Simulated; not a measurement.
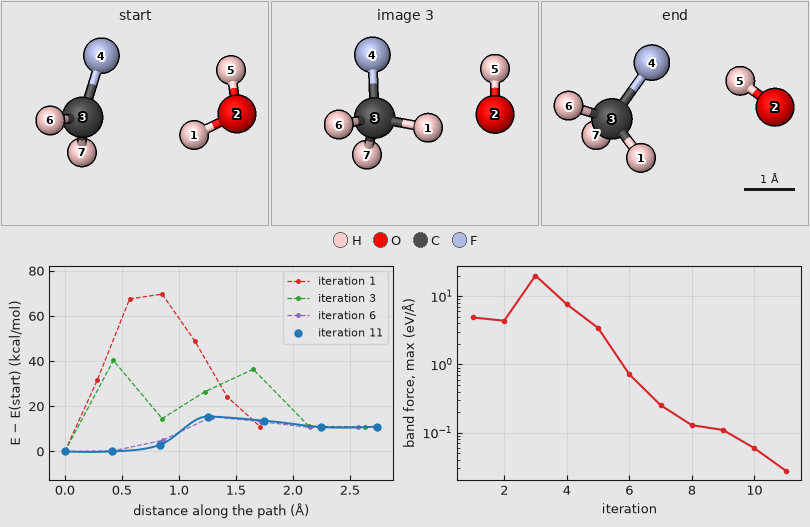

A search for the minimum-energy path of CH$_{4}$FO (multiplicity 2), made up of H₂O and CH$_{2}$F by the nudged elastic band. Images are numbered from 0 (start) to 6 (end). The plot follows the band through its iterations. Style: ball-and-stick. Shown at a tilt.

These are results of UKS PBE0-D4/def2-SVP, not measurements.

Input file:
```yaml
crystal:
  periodic: [false, false, false]
  atoms:
    - {symbol: H, position_ang: [-0.379789, -1.265491, -0.240687]}
    - {symbol: O, position_ang: [0.148502, -2.063461, -0.140145]}
    - {symbol: C, position_ang: [-0.296211, 1.168991, -0.001949]}
    - {symbol: F, position_ang: [0.948140, 1.038017, 0.453234]}
    - {symbol: H, position_ang: [0.988099, -1.747051, 0.201546]}
    - {symbol: H, position_ang: [-1.038320, 1.373033, 0.759275]}
    - {symbol: H, position_ang: [-0.370422, 1.495861, -1.031273]}
basis:
  gaussian: {orbitals: def2-SVP}
magnetization: {spin_polarized: true, initial_magnetization: 1}
hamiltonian: {xc: pbe0, dispersion: d4}
neb:
  images: 5
  climbing: true
  max_iterations: 40
  initial_path: idpp
  final_atoms:
    - {symbol: H, position_ang: [-0.973730, -0.044550, -0.353804]}
    - {symbol: O, position_ang: [0.631706, -2.459404, 0.014943]}
    - {symbol: C, position_ang: [-0.381869, 0.825555, -0.066500]}
    - {symbol: F, position_ang: [0.870102, 0.390023, 0.349247]}
    - {symbol: H, position_ang: [0.958482, -1.559855, 0.211387]}
    - {symbol: H, position_ang: [-0.855783, 1.353258, 0.761977]}
    - {symbol: H, position_ang: [-0.248909, 1.494874, -0.917250]}
```

Launched with:
```bash
dft run in.yaml --threads 2 --pin off --events-out ev --progress --plain --max-ram 4352MiB
```

Q: Did the band converge, and can the barrier be trusted?

A: The run is converged, with reservations. The band converged in 11 iterations. The largest component of the band force went from 4.9 to 0.028 eV/Å. The climbing image converged on the top of the path. Its curvatures weren't checked. The largest force component is 0.57 eV/Å at the start and 0.69 eV/Å at the end; unless such forces sit on atoms held in place, that end is no minimum, and the barrier measured from it can be far off. The first iteration put the highest image at 69.7 kcal/mol. The energy climbs by 15.5 kcal/mol to image 3 and then falls by 4.5 kcal/mol, so the end point sits at +11.0 kcal/mol.

Limits of the set-up: the start holds two separate molecules, 2.4 Å apart at their closest, whose relative position is a soft coordinate.

The run took 2.5 min on 2 threads of Intel Xeon 6975P-C, with other jobs on the host.
